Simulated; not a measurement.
# Where the states of amorphous (GeTe)₂₈(Sb₂Te₃)₃ lie

Amorphous (GeTe)₂₈(Sb₂Te₃)₃. The cell has 71 atoms. It was melted and quenched with a machine-learned potential, then relaxed with the functional used here. Calculated with the PBE functional (a plane-wave cutoff of 420 eV and the Γ point alone). The curves show what each element contributes.

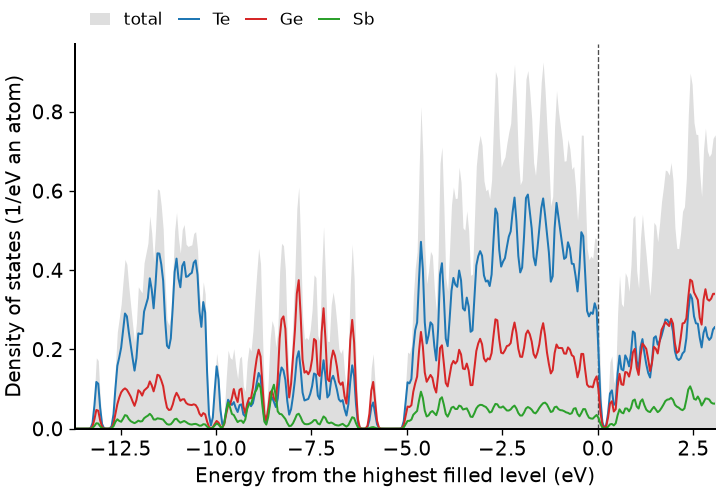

The gap between the highest filled and the lowest empty level is 0.3 eV. Only the Γ point was run; other k-points may narrow this a little. The uppermost 1.5 eV of filled states are mostly Te p (about 65 %), then Ge p (20 %). In the first eV above the gap, Te p has the largest share (about 40 %). PBE as a rule gives too small a gap. Spin–orbit coupling is left out. This cell is one sample of the disorder; single levels at the edges of the gap, and with them its width, differ from sample to sample.

Cost of the run (SCF and DOS, PBE+D3(BJ), Ge28Sb6Te37, 71 atoms, k-mesh 1×1×1, cutoff 420 eV): 37 s of wall time on 4 threads of Arm Neoverse V2, shared host.
